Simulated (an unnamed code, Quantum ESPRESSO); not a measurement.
## W (001), bcc: biaxial strain and the free axis

A thin film takes the in-plane lattice of its substrate and is free along the normal. How do the free axis and the stress follow the misfit? The strained cell has c along the film normal; unstrained it is a = 3.1536 Å, b = 3.1536 Å, c = 3.1536 Å, α = 90.00°, β = 90.00°, γ = 90.00°, with 2 atoms.

Calculated with the unnamed code, PBEsol, PAW files of the set soft_1, cutoff 600 eV, Fermi–Dirac smearing 0.05 eV, k-mesh 14×14×14, no spin polarisation, no spin-orbit coupling.

Relaxed positions at 0 %:

```
atom       x       y       z
   W  0.0000  0.0000  0.0000
   W  0.5000  0.5000  0.5000
```

| ε∥ (%) | a (Å) | c (Å) | ε⊥ (%) | σ (GPa, tension positive) |
| --- | --- | --- | --- | --- |
| −3 | 3.0590 | 3.2388 | 2.702 | −18.86 |
| −2 | 3.0905 | 3.2094 | 1.768 | −12.30 |
| −1 | 3.1221 | 3.1823 | 0.909 | −5.96 |
| 0 | 3.1536 | 3.1553 | 0.055 | −0.17 |
| 2 | 3.2167 | 3.1088 | −1.420 | 11.10 |
| 3 | 3.2482 | 3.0871 | −2.110 | 16.12 |

**Question.** Fit both responses and give the free strain and the stress at +1 %, a row left out above.

Least squares with y = y0 + y1 ε + y2 ε² (ε in %) gives ε⊥ = 0.070 + (−0.8010) ε + (0.0254) ε² and σ = −0.06 + (5.833) ε + (−0.143) ε² GPa. The linear terms put the ratio of free to applied strain at −0.801 and the biaxial modulus at 583 GPa.

At +1 % the free strain comes out as −0.706 %. The run itself gives −0.724 %, so the estimate misses by 0.018 %; the fitted rows themselves lie up to 0.015 % off the law.

The stress comes out as 5.63 GPa. The run itself gives 5.52 GPa, so the estimate misses by 0.11 GPa; the fitted rows themselves lie up to 0.11 GPa off the law.

For a cubic crystal strained in (001), ε⊥/ε∥ = −R with R = 2C12/C11, the modulus is C11 + C12 − 2C12²/C11 = C11(1 + R/2 − R²/2), so C11 = 540 GPa and C12 = 216 GPa.

The negative ε² term means that the crystal stiffens in compression and softens in tension.

The same fit over all rows at other levels or in other programs gives the strain ratio = −0.801 with PBEsol (Quantum ESPRESSO, PseudoDojo), −0.802 with PBEsol (Quantum ESPRESSO, GBRV) and −0.810 with LDA (Quantum ESPRESSO, GBRV).

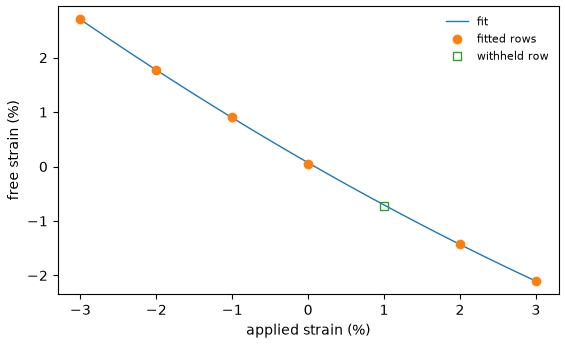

The fitted law, the rows behind it and the withheld row.

Wall times in the study that this comes from, which may hold more runs than are used here (cell relaxation, W), on shared hosts:

| program | level | atoms | k-mesh | cutoff | hardware | runs | wall time |
| --- | --- | --- | --- | --- | --- | --- | --- |
| unnamed code | PBEsol | 1 | 19×19×19 | 600 eV | 4 threads of Arm Neoverse V2 | 1 | 4.5 s |
| unnamed code | PBEsol | 2 | 14×14×14 | 600 eV | 4 threads of Arm Neoverse V2 | 7 | 9.3 to 12 s each |

[Logs are printed without paths, hosts, clocks, repeated set-up lines and the standing remarks that a program may print on its own settings, such as how far it seeks lower states.]

[This study's Quantum ESPRESSO runs used version 7.5.]
